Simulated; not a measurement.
# Zr2AlN: from a guess to a relaxed structure

The task: take a trial cell of Zr2AlN to zero force and stress.

Program: an electronic-structure code. Level of theory: DFT PBE, scalar-relativistic, plane waves, PAW. These are calculated values, not measurements.

## 1. The system as given

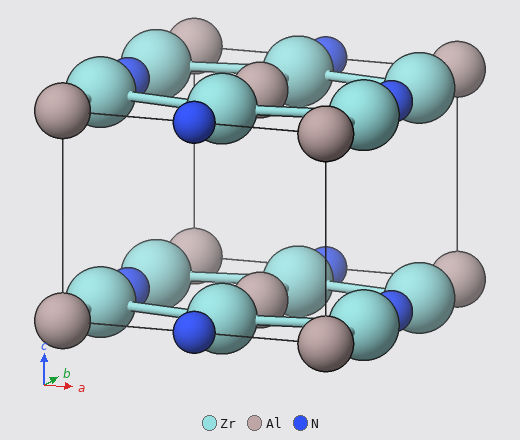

The starting structure, seen slightly off an axis (zirconium light teal, aluminium light grey, nitrogen blue). Atoms on the faces are drawn again on the opposite ones. The cell drawn here is the conventional one.

As a file:

```cif
data_structure
_symmetry_space_group_name_H-M 'Cmmm'
_symmetry_Int_Tables_number 65
_cell_length_a 5.3483
_cell_length_b 6.3305
_cell_length_c 4.0184
_cell_angle_alpha 90.000
_cell_angle_beta 90.000
_cell_angle_gamma 90.000
_cell_volume 136.05
loop_
_atom_site_label
_atom_site_type_symbol
_atom_site_symmetry_multiplicity
_atom_site_Wyckoff_symbol
_atom_site_fract_x
_atom_site_fract_y
_atom_site_fract_z
_atom_site_occupancy
Zr1 Zr 4 i 0.50000 0.78889 0.00000 1
Al1 Al 2 a 0.00000 0.00000 0.00000 1
N1 N 2 b 0.50000 0.00000 0.00000 1
```

Recipe of the guess: random cell by space group and Wyckoff sites (Cmmm, No. 65). The dimensions are guesses.

## 2. A first look at the guess

input.yaml

```yaml
crystal:
  lattice:
    - [2.67417353, -3.16525089, 0.0]
    - [2.67417353, 3.16525089, 0.0]
    - [0.0, 0.0, 4.0183677]
  atoms:
    - { symbol: Zr, position: [0.71111221, 0.28888779, 0.0] }
    - { symbol: Zr, position: [0.28888779, 0.71111221, 0.0] }
    - { symbol: Al, position: [0.0, 0.0, 0.0] }
    - { symbol: "N", position: [0.5, 0.5, 0.0] }
basis:
  ecutwfc: 420
kpoints:
  mp_grid: { grid: [4, 4, 4] }
hamiltonian:
  xc: pbe
scf:
  occupations: { method: gaussian, width: 0.1 }
  lower_state_search: "off"
output:
  forces: true
  stress: true
  eigenvalues: true
```

Launch:

```console
$ dft run input.yaml --threads 1 --pin off --max-ram 2560MiB --backend cpu --events-out ev --progress --plain --runs-dir out
```

Standard output (excerpt; [...] marks lines left out):

```text
Warning: RAYON_NUM_THREADS=1 ignored (pool sized by the plan → 1); use --threads N
[...]
Pseudopotentials: kind: paw
Pseudopotential: Zr, paw, valence charge 12, recommended cutoff 420 eV (normal), Zr.paw
Pseudopotential: Al, paw, valence charge 3, recommended cutoff 420 eV (normal), Al.paw
Pseudopotential: N, paw, valence charge 5, recommended cutoff 420 eV (normal), N.paw
Functional definition: PBE
[...]
Crystal: 4 atoms, lattice volume = 68.026 Å³
Basis set: ecut = 420 eV, 1327 PW (Γ), exchange–correlation on 60×60×54 points (8 copies of the dense FFT grid, shifted against one another)
Bands: 20, of which v1, the nominal top of the filled ones, is band 16 counted from 1 (15 counted from 0)
Symmetry: 8 space group operations
[...]
Entropy (-TS):   -0.012494 eV (-3.124 meV/atom)
Fermi energy:    11.560547 eV
[...]
--- Forces (eV/Å), atoms counted from 1 ---
  atom   1  Zr     0.00000000   -33.17452531     0.00000000
  atom   2  Zr     0.00000000    33.17452531     0.00000000
  atom   3  Al     0.00000000     0.00000000     0.00000000
  atom   4  N     -0.00000000     0.00000000     0.00000000
[...]
--- Stress (GPa, compression-positive) ---
       28.573210       0.000000       0.000000
        0.000000     489.139998       0.000000
        0.000000       0.000000      -6.965435
  P = ⅓ Tr σ = 170.2493 GPa (1702.493 kbar)
--- Band table (eV; the first three rows and the last of 21) ---
  k-point 0: bands = ["-38.1207", "-37.6267", "-20.9236", "-19.4454", "-15.6607", "-15.3498", "-14.5212", "-14.3687", "0.4333", "1.6191", "2.7306", "6.6085", "6.8573", "9.8936", "12.0109", "12.4236", "13.1462", "13.4750", "13.4795", "13.6454"]
[...]
```

Wall time 1.9 s (1 thread of Arm Neoverse V2, shared host); peak memory 0.32 GiB.

From the probe: pressure 170.2 GPa, largest force 33.17 eV/Å, gap on this mesh none (metal). A cheap, loose relaxation comes first.

(Continued in part 2 of 4.)
